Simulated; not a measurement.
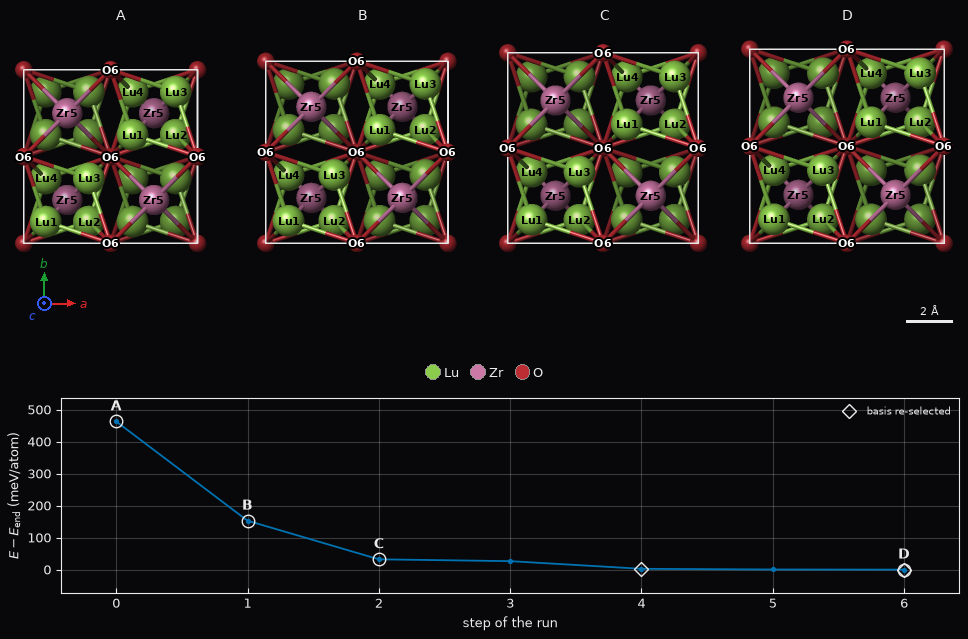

Frames of a relaxation of crystalline Lu4ZrO (a generated structure, set up in F-43m) (coarse preliminary run), marked on the history of the run. A ball-and-stick model of the conventional cell (4 times the calculation's cell), seen along the c axis. Lengths and directions refer to the drawn axes.

Computed with DFT PBE, scalar-relativistic, plane waves, PAW.

Input file:
```yaml
crystal:
  lattice:
    - [0.0, 3.85692445, 3.85692445]
    - [3.85692445, 0.0, 3.85692445]
    - [3.85692445, 3.85692445, 0.0]
  atoms:
    - { symbol: Lu, position: [0.62277041, 0.1257432, 0.1257432] }
    - { symbol: Lu, position: [0.1257432, 0.62277041, 0.1257432] }
    - { symbol: Lu, position: [0.1257432, 0.1257432, 0.62277041] }
    - { symbol: Lu, position: [0.1257432, 0.1257432, 0.1257432] }
    - { symbol: Zr, position: [0.75, 0.75, 0.75] }
    - { symbol: O, position: [0.5, 0.5, 0.5] }
basis:
  ecutwfc: 420
kpoints:
  mp_grid: { grid: [4, 4, 4] }
hamiltonian:
  xc: pbe
scf:
  occupations: { method: gaussian, width: 0.1 }
  lower_state_search: "off"
output:
  forces: true
  stress: true
  eigenvalues: true
relax:
  adjacent_minimum: "off"
  f_tol: 0.04
  max_steps: 70
  cell: { stress_tol: 0.4 }
```

Launched with:
```bash
dft run input.yaml --threads 1 --pin off --max-ram 2560MiB --backend cpu --events-out ev --progress --plain --runs-dir out
```

**Describe the path.**

The largest moves relative to the cell, 0.028 Å, are those of Lu1, Lu2, Lu3 and Lu4. Lu1 goes along [−1 −1 1]. Zr and O stay in place. The drawn cell changes as follows: a = b = c 7.714 → 8.630 Å (+11.9 %); the volume changes by +40.0 %. Among the contacts that change: Zr5–O6 3.340 → 3.737 Å, Lu1–O6 3.196 → 3.581 Å, Lu1–Zr5 3.200 → 3.575 Å, Lu1–Lu2 2.711 → 3.079 Å. The space group stays F-43m (No. 216). After 4 accepted moves (6 points after the start) the energy has fallen by 463 meV per atom. Largest force component: 0.34 eV/Å at the start, 0.004 eV/Å at the end. The pressure goes from 23.99 to 0.20 GPa. At 2 points the geometry stayed and the basis and grid were re-selected for the new cell (energy shift of 23.9 meV per atom at most each time). Energy changes below include the shifts from bases selected anew. From step 0 to 1: Lu atoms move most (0.02 Å), volume +15.4 %, energy −310 meV per atom. From step 1 to 2: volume +14.6 %, energy −121 meV per atom. From step 2 to 6: volume +5.9 %, energy −32.2 meV per atom.

| step | E − E(0), meV/atom | largest force component, eV/Å | pressure, GPa | volume, Å³/atom | note |
| --- | --- | --- | --- | --- | --- |
| 0 | 0.00 | 0.3385 | 23.99 | 19.125 |  |
| 1 | -310.14 | 0.0229 | 10.91 | 22.062 |  |
| 2 | -430.83 | 0.0686 | 2.05 | 25.282 |  |
| 3 | -436.57 | 0.0094 | 0.21 | 26.177 |  |
| 4 | -460.49 | 0.0083 | 1.20 | 26.177 | same geometry, new basis |
| 5 | -462.64 | 0.0041 | 0.19 | 26.780 |  |
| 6 | -463.04 | 0.0040 | 0.20 | 26.780 | same geometry, new basis |

Run time: the PBE cell relaxation behind this (6 atoms in its input) took 86 s of wall time on one thread of Arm Neoverse V1, with a peak memory of 0.45 GiB. The host was shared, and the program was a development build.
